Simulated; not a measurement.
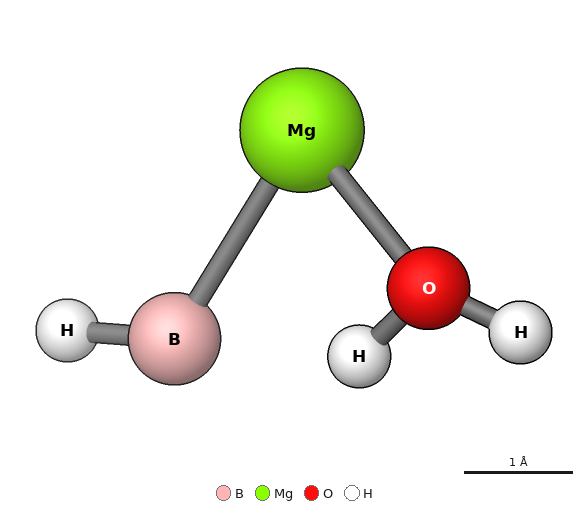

The picture shows a molecular structure as a ball-and-stick model. Every bond is drawn as one stick, whatever its order.

Computed geometry: PBE0-D4/def2-TZVP optimisation. No frequency run is at hand to confirm it as a minimum.

Describe the molecule.

It has 6 atoms: 1 boron, 3 hydrogen, 1 magnesium and 1 oxygen (BH3MgO). This geometry has C1 symmetry. Coordination, clear cases only: 1 B bent; 1 Mg bent.

The parts below concern this one geometry. Atoms keep their numbers from picture to picture.

### Shape

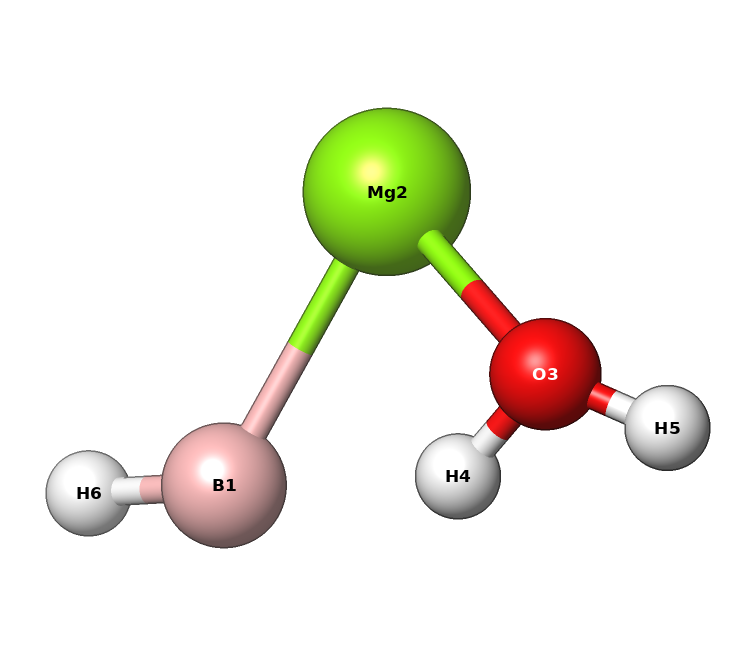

The atoms are numbered. No frequency run is at hand to confirm it as a minimum.

What are the angles Mg2–B1–H6, B1–Mg2–O3, Mg2–O3–H4, Mg2–O3–H5, H4–O3–H5?

| angle | degrees |
| --- | --- |
| Mg2–B1–H6 | 120.6 |
| B1–Mg2–O3 | 80.2 |
| Mg2–O3–H4 | 83.2 |
| Mg2–O3–H5 | 147.8 |
| H4–O3–H5 | 110.7 |

### Electronic properties

No frequency run is at hand to confirm it as a minimum. Method: RKS PBE0-D4/def2-TZVPP.

Give the HOMO–LUMO gap at this level.

Answer. 2.46 eV.

What is the HOMO energy (Kohn–Sham orbital)?

Answer. −4.46 eV.

### Charges

The questions are on Mulliken charges. No frequency run is at hand to confirm it as a minimum. Method: RKS PBE0-D4/def2-TZVP.

List the Mulliken charges.

```
atom  value (e)
  B1      −0.35
 Mg2       0.24
  O3      −0.63
  H4       0.37
  H5       0.33
  H6       0.04
```

### Dipole moment

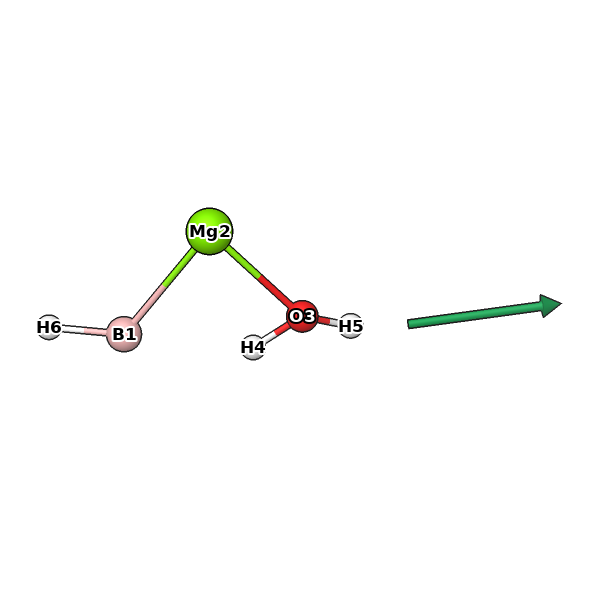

The arrow beside the molecule shows the direction of the dipole moment, from the negative to the positive end (its length means nothing). No frequency run is at hand to confirm it as a minimum. Level of theory: RKS PBE0-D4/def2-TZVP.

How large is the dipole moment?

Answer. 3.37 D; it points from the side of H6 to the side of H5 (the outermost atoms at the two ends).

Mulliken values depend strongly on the basis set and can even reverse the polarity of a bond.

Wall-clock times with 6 atoms in the input: PBE0-D4/def2-TZVPP, 1.3 s; PBE0-D4/def2-TZVP, 20 s. They ran on 2 threads of Arm Neoverse V2. Launch command: `dft run in.yaml --threads 2 --pin off --events-out ev --progress --plain --max-ram 4352MiB`. The times give a sense of scale, and aren't a controlled comparison. The hosts were shared, so the times are rough. The program was a development build.
